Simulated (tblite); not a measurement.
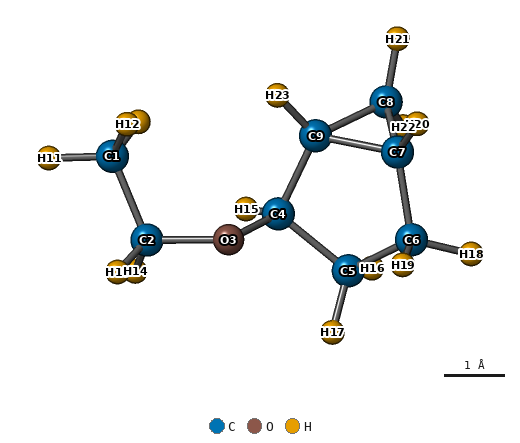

**Figure 1.** The structure as given in the input (ball-and-stick view, seen at a tilt; atoms are numbered from 1 in the order of the input). Bond lengths as drawn: C–C 1.50 to 1.54 Å, C–H 1.08 to 1.10 Å and C–O 1.41 to 1.42 Å.

## Geometry relaxation of C8H14O

The run: geometry relaxation of C8H14O, SMILES CCO[C@@H]1CC[C@H]2C[C@H]21. Method and program: GFN2-xTB geometry optimisation, gas phase (tblite 0.8.0).

### Input file
```
{"job": {"xc": "GFN2-xTB", "basis": "xTB", "kind": "relax"}, "charge": 0, "multiplicity": 1}
C      2.890300     0.279700     0.564600
C      2.312800     0.227100    -0.852600
O      0.944400     0.562400    -0.880400
C      0.068600    -0.429300    -0.360300
C     -1.114600    -0.615500    -1.313900
C     -2.152400     0.431800    -0.881300
C     -1.918100     0.612900     0.590900
C     -1.769500    -0.552100     1.542800
C     -0.553300     0.080400     0.917700
H      2.423200    -0.478700     1.212600
H      3.960200     0.116900     0.552700
H      2.672600     1.253100     1.023600
H      2.838900     0.954700    -1.455700
H      2.482000    -0.763200    -1.298400
H      0.583200    -1.381800    -0.194600
H     -1.546400    -1.614000    -1.185000
H     -0.833900    -0.483400    -2.368600
H     -3.169900     0.101600    -1.097600
H     -1.967600     1.385200    -1.389000
H     -2.220200     1.573200     0.986500
H     -1.960100    -0.369100     2.596900
H     -2.083900    -1.538700     1.208500
H      0.108700     0.673900     1.554100
```

The first line tells a small driver script what to run in tblite; the rest is the geometry in Å.

Machine: 1 CPU thread, shared host.

Launched with:
```bash
OMP_NUM_THREADS=1 python <driver script> task.json out
```

### Output
```
step      E/eV     max force
  0    -770.52211    1.023
  1    -770.56547    0.440
  2    -770.58374    0.313
  3    -770.60337    0.274
  4    -770.61427    0.222
  5    -770.62214    0.228
  6    -770.62710    0.208
  7    -770.63124    0.163
  8    -770.63445    0.116
  9    -770.63705    0.116
 10    -770.63908    0.101
 11    -770.64076    0.096
 12    -770.64223    0.085
 13    -770.64362    0.076
 14    -770.64480    0.080
 15    -770.64562    0.053
 16    -770.64614    0.043
 17    -770.64657    0.057
 18    -770.64699    0.065
 19    -770.64738    0.048
 20    -770.64766    0.032
 21    -770.64766    0.032
 22    -770.64777    0.022
 23    -770.64799    0.019
 24    -770.64804    0.021
 25    -770.64817    0.018
 26    -770.64824    0.018
 27    -770.64836    0.020
 28    -770.64848    0.022
 29    -770.64863    0.021
 30    -770.64879    0.026
 31    -770.64896    0.030
 32    -770.64914    0.029
 33    -770.64933    0.026
 34    -770.64953    0.031
 35    -770.64974    0.038
 36    -770.64997    0.037
 37    -770.65020    0.042
 38    -770.65040    0.035
 39    -770.65059    0.033
 40    -770.65079    0.031
 41    -770.65104    0.045
 42    -770.65134    0.055
 43    -770.65162    0.046
 44    -770.65184    0.027
 45    -770.65200    0.025
 46    -770.65213    0.026
 47    -770.65225    0.027
 48    -770.65237    0.024
 49    -770.65249    0.025
 50    -770.65260    0.026
 51    -770.65269    0.025
 52    -770.65275    0.014
 53    -770.65279    0.014
 54    -770.65282    0.013
 55    -770.65286    0.020
 56    -770.65290    0.020
 57    -770.65294    0.015
 58    -770.65298    0.013
 59    -770.65301    0.014
 60    -770.65304    0.015
 61    -770.65308    0.013
 62    -770.65312    0.012
 63    -770.65315    0.010
 64    -770.65318    0.013
 65    -770.65321    0.013
 66    -770.65323    0.013
 67    -770.65326    0.012
 68    -770.65329    0.011
 69    -770.65332    0.012
 70    -770.65334    0.012
 71    -770.65337    0.010
 72    -770.65339    0.011
 73    -770.65342    0.016
 74    -770.65346    0.015
 75    -770.65348    0.010
 76    -770.65350    0.007
 77    -770.65351    0.008
 78    -770.65352    0.008
 79    -770.65353    0.005
 80    -770.65354    0.006
 81    -770.65355    0.008
 82    -770.65356    0.009
 83    -770.65357    0.008
 84    -770.65359    0.007
 85    -770.65360    0.007
 86    -770.65361    0.005
 87    -770.65362    0.006
 88    -770.65363    0.006
 89    -770.65364    0.006
 90    -770.65364    0.006
 91    -770.65365    0.008
 92    -770.65366    0.009
 93    -770.65368    0.009
 94    -770.65370    0.010
 95    -770.65372    0.009
 96    -770.65373    0.009
 97    -770.65375    0.010
 98    -770.65377    0.009
 99    -770.65379    0.009
100    -770.65380    0.012
101    -770.65381    0.010
102    -770.65382    0.007
103    -770.65383    0.006
104    -770.65384    0.005
105    -770.65384    0.005
106    -770.65385    0.006
107    -770.65386    0.005
108    -770.65386    0.005
109    -770.65386    0.005
110    -770.65387    0.004
111    -770.65387    0.006
112    -770.65388    0.007
113    -770.65389    0.006
114    -770.65390    0.006
115    -770.65391    0.007
116    -770.65392    0.006
117    -770.65393    0.007
118    -770.65393    0.006
119    -770.65394    0.004
```

### Trajectory as extended XYZ (Å, eV, eV/Å), 5 of the 12 frames kept, from step=0 to step=119
```
23
Properties=species:S:1:pos:R:3:forces:R:3 step=0 energy=-770.52211
C     2.8903    0.2797    0.5646   -0.4150  -0.0770   0.5080
C     2.3128    0.2271   -0.8526   -0.0380  -0.1120   0.5390
O     0.9444    0.5624   -0.8804    0.2310  -0.2750  -0.1830
C     0.0686   -0.4293   -0.3603   -0.0110  -0.1890   0.0170
C    -1.1146   -0.6155   -1.3139   -0.4860  -0.0350  -0.3410
C    -2.1524    0.4318   -0.8813   -0.1860  -0.2700  -0.1810
C    -1.9181    0.6129    0.5909    0.2190   0.4240   0.5880
C    -1.7695   -0.5521    1.5428   -0.0720  -0.0960  -0.7700
C    -0.5533    0.0804    0.9177    0.0570   0.7300   0.7150
H     2.4232   -0.4787    1.2126    0.2060   0.1640  -0.3000
H     3.9602    0.1169    0.5527    0.1040  -0.0030  -0.0310
H     2.6726    1.2531    1.0236    0.1510  -0.2070  -0.2520
H     2.8389    0.9547   -1.4557   -0.0570   0.3440  -0.2950
H     2.4820   -0.7632   -1.2984   -0.0480  -0.0710   0.0490
H     0.5832   -1.3818   -0.1946    0.2430  -0.0250  -0.1580
H    -1.5464   -1.6140   -1.1850    0.1830   0.0830  -0.0670
H    -0.8339   -0.4834   -2.3686    0.0490  -0.0930   0.3860
H    -3.1699    0.1016   -1.0976   -0.0070   0.0380  -0.1180
H    -1.9676    1.3852   -1.3890   -0.0500  -0.1690   0.0970
H    -2.2202    1.5732    0.9865   -0.1380  -0.0600   0.1510
H    -1.9601   -0.3691    2.5969    0.1150  -0.0090  -0.2830
H    -2.0839   -1.5387    1.2085    0.1130   0.2350   0.0810
H     0.1087    0.6739    1.5541   -0.1630  -0.3260  -0.1510
23
Properties=species:S:1:pos:R:3:forces:R:3 step=32 energy=-770.64914
C     2.8936    0.2819    0.5845   -0.0030   0.0040   0.0070
C     2.3316    0.1995   -0.8348    0.0150   0.0040   0.0250
O     0.9651    0.5126   -0.9374    0.0120  -0.0180  -0.0170
C     0.0625   -0.4168   -0.3553   -0.0070  -0.0010   0.0000
C    -1.1467   -0.6101   -1.2904   -0.0120   0.0140  -0.0180
C    -2.1862    0.4337   -0.8631   -0.0030  -0.0030   0.0070
C    -1.9109    0.6723    0.6053    0.0020  -0.0050   0.0040
C    -1.7543   -0.5400    1.4721   -0.0030  -0.0040   0.0060
C    -0.5409    0.1476    0.9197   -0.0060   0.0110   0.0050
H     2.4438   -0.4742    1.2249    0.0000   0.0110  -0.0110
H     3.9690    0.1220    0.5625   -0.0200   0.0050  -0.0120
H     2.6914    1.2633    1.0069    0.0090  -0.0070  -0.0070
H     2.8281    0.9387   -1.4698    0.0040  -0.0160  -0.0030
H     2.5244   -0.8042   -1.2485   -0.0110   0.0150   0.0140
H     0.5806   -1.3722   -0.1920    0.0010  -0.0070   0.0260
H    -1.5395   -1.6202   -1.1730   -0.0050   0.0180  -0.0100
H    -0.8421   -0.4799   -2.3265    0.0070   0.0090  -0.0170
H    -3.2038    0.0869   -1.0504   -0.0010   0.0060   0.0150
H    -2.0323    1.3656   -1.4093    0.0020  -0.0180   0.0010
H    -2.2813    1.5874    1.0442   -0.0060  -0.0070  -0.0130
H    -1.9472   -0.4277    2.5288    0.0040  -0.0010   0.0090
H    -2.0365   -1.5061    1.0849    0.0090  -0.0040  -0.0110
H     0.1270    0.6670    1.5899    0.0120  -0.0040  -0.0010
23
Properties=species:S:1:pos:R:3:forces:R:3 step=64 energy=-770.65318
C     2.8915    0.3119    0.6001    0.0040   0.0020   0.0070
C     2.3476    0.1474   -0.8180   -0.0060   0.0040   0.0060
O     0.9903    0.4826   -0.9648   -0.0070   0.0110  -0.0030
C     0.0554   -0.4095   -0.3777   -0.0020   0.0020   0.0020
C    -1.1557   -0.5691   -1.3203   -0.0010  -0.0020   0.0000
C    -2.2161    0.4346   -0.8482    0.0030  -0.0020  -0.0010
C    -1.9173    0.6615    0.6166    0.0050   0.0000  -0.0020
C    -1.7238   -0.5547    1.4707    0.0040  -0.0020  -0.0010
C    -0.5335    0.1603    0.9027    0.0020   0.0020   0.0030
H     2.4240   -0.3972    1.2796   -0.0070   0.0050   0.0010
H     3.9642    0.1371    0.6006    0.0060  -0.0060  -0.0050
H     2.7006    1.3208    0.9569   -0.0070   0.0020   0.0010
H     2.8726    0.8280   -1.4941   -0.0010  -0.0020  -0.0020
H     2.5203   -0.8862   -1.1588    0.0020  -0.0020   0.0020
H     0.5443   -1.3800   -0.2068   -0.0060  -0.0070  -0.0020
H    -1.5352   -1.5888   -1.2608   -0.0020  -0.0010   0.0040
H    -0.8478   -0.3789   -2.3466   -0.0020  -0.0010   0.0000
H    -3.2268    0.0582   -1.0146    0.0010   0.0020   0.0030
H    -2.1082    1.3791   -1.3830    0.0010  -0.0030  -0.0040
H    -2.3001    1.5646    1.0694    0.0080  -0.0020   0.0010
H    -1.9034   -0.4564    2.5314    0.0030  -0.0040  -0.0030
H    -1.9876   -1.5234    1.0763   -0.0040   0.0030  -0.0070
H     0.1401    0.6851    1.5625    0.0030   0.0020   0.0000
23
Properties=species:S:1:pos:R:3:forces:R:3 step=86 energy=-770.65361
C     2.8827    0.3243    0.6049    0.0000   0.0020   0.0000
C     2.3470    0.1459   -0.8150    0.0000   0.0000   0.0020
O     0.9896    0.4749   -0.9745    0.0000  -0.0040   0.0020
C     0.0555   -0.4165   -0.3854   -0.0030  -0.0020  -0.0030
C    -1.1606   -0.5699   -1.3223   -0.0020  -0.0020  -0.0020
C    -2.2140    0.4384   -0.8447    0.0000   0.0030  -0.0010
C    -1.9065    0.6626    0.6185   -0.0010   0.0000   0.0020
C    -1.7194   -0.5585    1.4669    0.0040  -0.0010   0.0030
C    -0.5257    0.1511    0.8992    0.0000  -0.0050  -0.0020
H     2.4018   -0.3693    1.2910   -0.0010  -0.0010  -0.0040
H     3.9531    0.1351    0.6146    0.0010   0.0040  -0.0020
H     2.7014    1.3402    0.9464   -0.0030   0.0010   0.0010
H     2.8743    0.8216   -1.4943    0.0020  -0.0050   0.0010
H     2.5251   -0.8907   -1.1448   -0.0010   0.0040   0.0020
H     0.5418   -1.3899   -0.2208    0.0000   0.0040  -0.0010
H    -1.5448   -1.5876   -1.2603    0.0010  -0.0040   0.0000
H    -0.8579   -0.3812   -2.3504    0.0040  -0.0010   0.0000
H    -3.2271    0.0657   -1.0041    0.0000   0.0020  -0.0020
H    -2.1060    1.3817   -1.3812    0.0030   0.0040  -0.0010
H    -2.2801    1.5675    1.0748   -0.0020   0.0020   0.0040
H    -1.8953   -0.4656    2.5285    0.0010  -0.0010   0.0030
H    -1.9922   -1.5224    1.0667    0.0000   0.0020   0.0010
H     0.1524    0.6696    1.5597   -0.0040  -0.0010  -0.0030
23
Properties=species:S:1:pos:R:3:forces:R:3 step=119 energy=-770.65394
C     2.8736    0.3454    0.6073   -0.0010   0.0010   0.0000
C     2.3461    0.1365   -0.8115    0.0020  -0.0010   0.0010
O     0.9884    0.4567   -0.9855    0.0040  -0.0010   0.0010
C     0.0531   -0.4310   -0.3931    0.0010   0.0010  -0.0030
C    -1.1683   -0.5711   -1.3247   -0.0010   0.0010   0.0010
C    -2.2060    0.4511   -0.8425    0.0010   0.0000   0.0030
C    -1.8952    0.6613    0.6224   -0.0010  -0.0010   0.0010
C    -1.7179   -0.5663    1.4637   -0.0020   0.0010   0.0000
C    -0.5188    0.1344    0.8966    0.0000   0.0020  -0.0020
H     2.4075   -0.3507    1.3008    0.0000  -0.0020  -0.0010
H     3.9482    0.1826    0.6219   -0.0010   0.0000  -0.0010
H     2.6668    1.3611    0.9350    0.0010   0.0030  -0.0010
H     2.8749    0.8007   -1.5011   -0.0020  -0.0010   0.0010
H     2.5303   -0.9055   -1.1195   -0.0010   0.0020  -0.0010
H     0.5352   -1.4079   -0.2358   -0.0020   0.0010   0.0020
H    -1.5650   -1.5838   -1.2593    0.0020   0.0000  -0.0030
H    -0.8669   -0.3874   -2.3541   -0.0020  -0.0010   0.0010
H    -3.2252    0.0967   -1.0057    0.0030   0.0010  -0.0010
H    -2.0806    1.3961   -1.3726    0.0000  -0.0030   0.0000
H    -2.2588    1.5667    1.0862    0.0010   0.0000  -0.0030
H    -1.8899   -0.4761    2.5262    0.0000  -0.0030   0.0030
H    -2.0011   -1.5257    1.0604   -0.0010   0.0000  -0.0010
H     0.1650    0.6435    1.5581    0.0010  -0.0010   0.0030
```

### Summary

| quantity | value |
| --- | --- |
| outcome | converged |
| total energy | −770.6539 eV |
| wall time | 0.86 s |
| peak memory | 0.19 GiB |

Hardware used: one thread of Arm Neoverse V1. The machine was shared with other jobs.
